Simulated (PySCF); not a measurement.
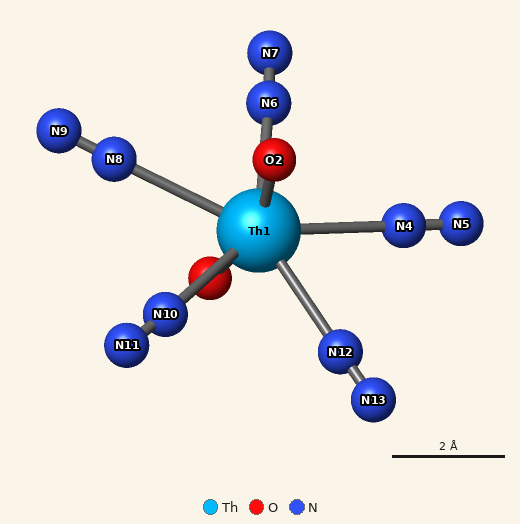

The structure (ball-and-stick view, seen at a tilt; atoms are numbered from 1 in the order of the input). Sticks mark near contacts. Bond lengths as drawn: N–N 1.11 to 1.12 Å, N–Th 2.80 to 2.89 Å and O–Th 1.93 Å.

# Single-point calculation, with input and output: ThN₁₀O₂

The run: single-point calculation of ThN₁₀O₂ (Th(O)2(N2)5). Method and program: RKS BP86, Th Stuttgart RSC 1997 with ECP60, O def2-SVP, N def2-SVP; non-relativistic Hamiltonian with a scalar-relativistic core potential; density fitting (PySCF 2.14.0).

It belongs to a series of runs on one base structure; here: finer grid at the relaxed geometry.

**Output**
```
init E= -1105.54832887577
  HOMO = -0.169525177336112  LUMO = -0.138510149750184  gap/eV = 0.84396
cycle= 1 E= -1105.54832889475  delta_E= -1.9e-08  |g|= 0.000298  |ddm|= 0.0199
  HOMO = -0.169548413964424  LUMO = -0.13849264575491  gap/eV = 0.84507
cycle= 2 E= -1105.54832867183  delta_E= 2.23e-07  |g|= 0.00108  |ddm|= 0.00299
  HOMO = -0.169529348018006  LUMO = -0.138506706647722  gap/eV = 0.84417
cycle= 3 E= -1105.54832890781  delta_E= -2.36e-07  |g|= 0.000131  |ddm|= 0.000871
  HOMO = -0.169530228582378  LUMO = -0.138506357432788  gap/eV = 0.84420
cycle= 4 E= -1105.54832890842  delta_E= -6.18e-10  |g|= 0.000105  |ddm|= 0.000524
  HOMO = -0.16952770868615  LUMO = -0.138506495628241  gap/eV = 0.84413
cycle= 5 E= -1105.54832891042  delta_E= -2e-09  |g|= 2.76e-05  |ddm|= 0.000123
  HOMO = -0.169530021563951  LUMO = -0.138506066481492  gap/eV = 0.84420
cycle= 6 E= -1105.54832891063  delta_E= -2.04e-10  |g|= 6.53e-06  |ddm|= 5.27e-05
  HOMO = -0.169528059026135  LUMO = -0.138506790550909  gap/eV = 0.84413
Extra cycle  E= -1105.54832891046  delta_E= 1.68e-10  |g|= 2.48e-05  |ddm|= 5.04e-05
converged SCF energy = -1105.54832891046
```

This output came from the following input.

**Input**
```python
mol = gto.M(atom='''
Th     0.02118    -0.02394    -0.00000
O     -0.23031     0.23604     1.89978
O     -0.23031     0.23604    -1.89978
N      2.83565    -0.05571    -0.00000
N      3.95138    -0.06601    -0.00000
N      0.95071     2.68571    -0.00000
N      1.26124     3.75464    -0.00000
N     -2.34721     1.63379     0.00000
N     -3.24359     2.29338     0.00000
N     -2.26008    -1.72809     0.00000
N     -3.18305    -2.35130     0.00000
N      0.88876    -2.68971     0.00000
N      1.24651    -3.74730     0.00000''',
    basis={'Th': 'Stuttgart RSC 1997', 'O': 'def2-SVP', 'N': 'def2-SVP'},
    ecp={'Th': 'Stuttgart RSC 1997'},
    charge=0, spin=0)
mf = dft.RKS(mol, xc='B88,P86')
mf.grids.atom_grid = (75, 302)  # f atoms: at least (60, 302), unpruned
mf = mf.density_fit()  # Th AutoAux, O def2-universal-JKFIT, N def2-universal-JKFIT
mf.conv_tol = 1e-09; mf.max_cycle = 55
mf.kernel(dm0)
```

The script is an equivalent of the set-up of the self-consistent field. The run itself was carried out by a driver, which started from the orbitals of the step before it where there was one and computed the further properties.

Launch command:
```bash
OMP_NUM_THREADS=4 python <driver script>
```

**Results in brief**

- outcome: converged
- total energy: −1105.548329 hartree
- HOMO: −4.61 eV
- LUMO: −3.77 eV
- largest force (length of the vector): 0.023 eV/Å
- dipole moment: 1.58 D
- hardware: 4 threads of Arm Neoverse V1, 24 GiB of memory available, shared host
- wall time: 1.8 min (CPU time 7.3 min)
- peak memory: 5.9 GiB
